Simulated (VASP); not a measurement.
System: antimonene.

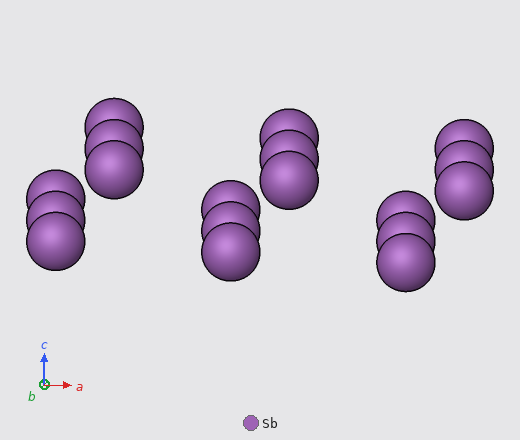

The structure (antimony purple). 3×3×1 cells are drawn.

The cell holds 2 atoms: 2 Sb. Cell: a = 4.064 Å, b = 4.064 Å, c = 22.000 Å, α = 90.0°, β = 90.0°, γ = 120.0°. Vacuum lies along c.

```xyz
2
Lattice="4.0639 0.0000 0.0000 -2.0320 3.5194 0.0000 0.0000 0.0000 22.0000" Properties=species:S:1:pos:R:3
Sb    0.0000    2.3463   10.1690
Sb    2.0320    1.1731   11.8310
```

Computed with VASP 6.6.1: PBE with D3(BJ); plane waves and PAW (Sb). Settings: PAW datasets (Sb), PAW release PBE 64, 9×9×1 k-mesh, ENCUT 350 eV, ISMEAR 0, SIGMA 0.03 eV. All runs are without spin polarisation. The bilayer keeps the monolayer's lattice, and only high-symmetry stackings were tried. Semilocal gaps are too small. Levels against the vacuum, binding and the bilayer's gap are without spin-orbit coupling.

**Question.** Give the electronic bands at this level of theory.

The 10 valence electrons fill 5 bands exactly, which allows a gap. On this path the gap is indirect, 1.13 eV, with the valence top at Γ and the conduction bottom between Γ and M. The least direct gap is 1.63 eV.

Electronic bands along the path, in eV, zero at the valence-band top; v1 is the highest filled band, c1 the lowest empty one:

```
point     v4     v3     v2     v1    c1    c2    c3    c4
    Γ  -6.50  -0.84   0.00   0.00  1.63  2.77  2.77  4.14
    M  -7.91  -3.14  -1.65  -1.62  1.55  2.24  3.47  4.90
    K  -8.61  -3.70  -1.96  -1.96  1.29  3.45  3.45  6.48
    Γ  -6.50  -0.84   0.00   0.00  1.63  2.77  2.77  4.14
```

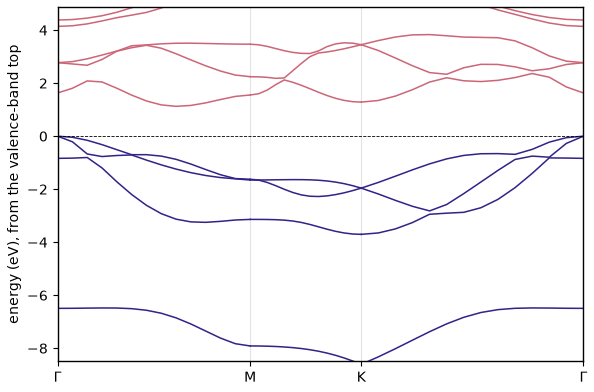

Electronic bands along the path; lines of filled and empty bands in two colours.

Wall times in the study that this comes from, which may hold more runs than are used here (VASP, Sb, k-mesh 9×9×1, cutoff 350 eV), all on 4 MPI ranks of Intel Xeon 6975P-C (Granite Rapids), shared host:

| run | level | atoms | runs | wall time |
| --- | --- | --- | --- | --- |
| cell relaxation | PBE+D3(BJ) | 2 | 2 | 4.6 to 10 s each |
| SCF and bands | PBE+D3(BJ) | 2 | 1 | 7.6 s |
| SCF | PBE+D3(BJ) | 2 | 2 | 4.4 to 4.6 s each |
| SCF and bands | PBE+D3(BJ), spin-orbit | 2 | 1 | 41 s |
| SCF | PBE+D3(BJ) | 4 | 5 | 4.6 to 5 s each |
| relaxation of atoms | PBE+D3(BJ) | 4 | 1 | 38 s |
| SCF and bands | PBE+D3(BJ) | 4 | 1 | 12 s |

[Lines on the potential files, build, host, timing and source positions are cut from VASP's logs without a mark.]

[Logs are printed without paths, hosts, clocks, repeated set-up lines and the standing remarks that a program may print on its own settings, such as how far it seeks lower states.]

[Hosts, paths, dates, database ids (printed as entryN), source tags and the programs' standing remarks are cut or masked in the printed files.]

[Runs that stopped without an error message from VASP are left out.]

[In band tables of VASP the shares of atoms and orbitals are scaled to a sum of 1 inside the atoms' spheres.]
